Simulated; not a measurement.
**RPA@PBE/def2-TZVPP run of AlH2O (SMILES [O][AlH2])**

Aim: the electronic atomisation energy of AlH2O at RPA@PBE/def2-TZVPP, from 4 runs. 

Program for the calculation: unnamed code.

43 further runs of the same task are left out: 1 that didn't finish, 42 set aside as unsound or not needed.

**1. Starting point**

AlH2O: 4 atoms, total charge 0, spin state doublet. SMILES: `[O][AlH2]`. The coordinates come from a PBE0-D4/def2-TZVP relaxation.

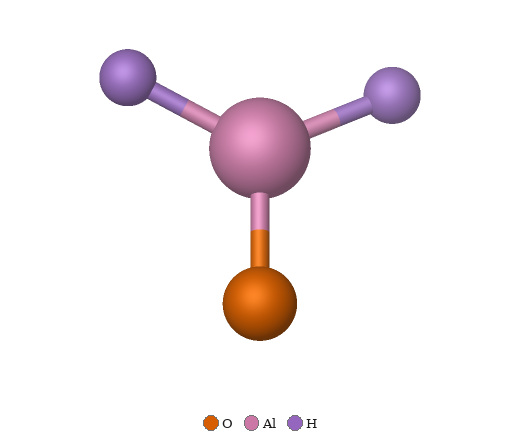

Viewed from a chosen angle; oxygen orange, aluminium pink, hydrogen purple.

**2. The energy at RPA@PBE/def2-TZVPP**

molecule.yaml

```yaml
crystal:
  periodic: [false, false, false]
  atoms:
    - {symbol: O, position_ang: [0.062600, -0.856300, 1.401400]}
    - {symbol: Al, position_ang: [0.011300, 0.029900, -0.080400]}
    - {symbol: H, position_ang: [-1.149600, -0.360800, -1.076000]}
    - {symbol: H, position_ang: [1.131100, 1.126800, -0.265300]}
basis:
  gaussian: {orbitals: def2-TZVPP}
hamiltonian: {xc: pbe}
magnetization: {spin_polarized: true, initial_magnetization: 1}
correlation: {method: rpa, frozen_orbitals: {Al: 5, H: 0, O: 1}}
accuracy: high
```

Started as:

```sh
dft run molecule.yaml --threads 1 --pin off --max-ram 3480MiB --events-out events.jsonl --progress --plain --runs-dir runs
```

The program printed:

```text
Warning: RAYON_NUM_THREADS=1 ignored (pool sized by the plan → 1); use --threads N
Functional definition: PBE
  name "PBE"
  parameter kappa = 0.804
  parameter beta = 0.06672455060314922
  exchange = pbe_x(kappa = kappa, mu = beta*pi^2/3)
  correlation = pbe_c(beta = beta)
1584 factors; integrals over basis functions are off by at most 2.8e-9 eV
mean field evaluation 1: about -8656.1884 eV, gradient 5.6e1 eV
mean field evaluation 2: about -8656.1856 eV, gradient 5.6e1 eV
mean field evaluation 4: about -8661.2275 eV, gradient 3.3e1 eV
mean field evaluation 8: about -8670.0155 eV, gradient 9.2e-1 eV
mean field evaluation 16: about -8670.0189 eV, gradient 2.5e-4 eV
mean field evaluation 32: about -8669.8692 eV, gradient 8.1e-1 eV
mean field evaluation 64: about -8595.9419 eV, gradient 6.2e1 eV
mean field -8670.01886045 eV, -318.6173163717 hartree, gradient 3.5e-8 eV, S^2 0.754205; 3 other end points of the search recorded, 0 dependent functions left out
6 core orbitals not correlated: weight in the atoms' cores, before any rotation towards them, 1.000 or more for the frozen orbitals, at most 0.000 for the correlated occupied ones
reference -8651.06728574 eV, -317.9208588471 hartree; 6, 5 occupied and 89, 90 virtual orbitals, 1584 factors
Total energy: -8664.97607435 eV, -318.4319974008 hartree
```

Wall time 13 s (1 thread of Arm Neoverse V2, shared host); peak memory 0.33 GiB.

**3. The Al atom**

input.yaml

```yaml
crystal:
  periodic: [false, false, false]
  atoms:
    - {symbol: Al, position_ang: [0.000000, 0.000000, 0.000000]}
basis:
  gaussian:
    orbitals: def2-TZVPP
magnetization:
  spin_polarized: true
  initial_magnetization: 1
hamiltonian:
  xc: {name: PBE}
correlation:
  method: rpa
  frozen_orbitals: {Al: 5}
accuracy: high
```

Run the same way, it converges to -241.96865 Eh (log not shown).

**4. The H atom, same level**

molecule.yaml

```yaml
basis:
  gaussian:
    orbitals: def2-TZVPP
crystal:
  periodic: [false, false, false]
  atoms:
    - {symbol: H, position_ang: [0.000000, 0.000000, 0.000000]}
magnetization:
  spin_polarized: true
  initial_magnetization: 1
hamiltonian:
  xc: pbe
correlation:
  method: rpa
  frozen_orbitals: {H: 0}
accuracy: high
```

Run the same way, it converges to -0.51761 Eh (log not shown).

**5. The O atom**

job.yaml

```yaml
crystal:
  periodic: [false, false, false]
  atoms:
    - {symbol: O, position_ang: [0.000000, 0.000000, 0.000000]}
basis:
  gaussian:
    orbitals: def2-TZVPP
magnetization:
  spin_polarized: true
  initial_magnetization: 2
hamiltonian:
  xc: pbe
correlation:
  method: rpa
  frozen_orbitals: {O: 1}
accuracy: high
```

Started as:

```sh
dft run job.yaml --threads 1 --pin off --max-ram 3480MiB --events-out events.jsonl --progress --plain --runs-dir runs
```

The program printed:

```text
Warning: RAYON_NUM_THREADS=1 ignored (pool sized by the plan → 1); use --threads N
Functional definition: PBE
  name "PBE"
  parameter kappa = 0.804
  parameter beta = 0.06672455060314922
  exchange = pbe_x(kappa = kappa, mu = beta*pi^2/3)
  correlation = pbe_c(beta = beta)
306 factors; integrals over basis functions are off by at most 3.5e-9 eV
mean field evaluation 1: about -2040.8230 eV, gradient 1.0e1 eV
mean field evaluation 2: about -2040.8231 eV, gradient 1.0e1 eV
mean field evaluation 4: about -2041.1130 eV, gradient 1.1e0 eV
mean field evaluation 8: about -2041.1171 eV, gradient 4.9e-4 eV
mean field evaluation 16: about -2040.8615 eV, gradient 9.6e0 eV
mean field evaluation 32: about -2041.1170 eV, gradient 1.6e-1 eV
mean field -2041.11713992 eV, -75.0096713732 hartree, gradient 3.2e-8 eV, S^2 2.002783; 5 other end points of the search recorded, 0 dependent functions left out
1 core orbitals not correlated: weight in the atoms' cores, before any rotation towards them, 1.000 or more for the frozen orbitals, at most 0.000 for the correlated occupied ones
reference -2035.67351520 eV, -74.8096218546 hartree; 4, 2 occupied and 26, 28 virtual orbitals, 306 factors
Total energy: -2042.86360452 eV, -75.0738527633 hartree
```

Run time: 1.1 s. Hardware: 1 thread of Arm Neoverse V2, shared host.

**6. What came out**

At RPA@PBE/def2-TZVPP, 6 core orbitals frozen:

| quantity | value |
| --- | --- |
| molecule: total energy | -318.43200 Eh |
| molecule: RPA correlation energy (valence) | -511.1 mEh |
| molecule: ⟨S²⟩ of the reference determinant | 0.754 |
| Al atom: total energy | -241.96865 Eh |
| Al atom: RPA correlation energy (valence) | -102.6 mEh |
| Al atom: ⟨S²⟩ of the reference determinant | 0.755 |
| H atom: total energy | -0.51761 Eh |
| H atom: RPA correlation energy | -18.2 mEh |
| H atom: ⟨S²⟩ of the reference determinant | 0.750 |
| O atom: total energy | -75.07385 Eh |
| O atom: RPA correlation energy (valence) | -264.2 mEh |
| O atom: ⟨S²⟩ of the reference determinant | 2.003 |
| electronic atomisation energy | 9.640 eV |

**Reading.** Taking the molecule apart into free atoms costs 9.64 eV (930 kJ/mol), before zero-point energy and without spin-orbit coupling.
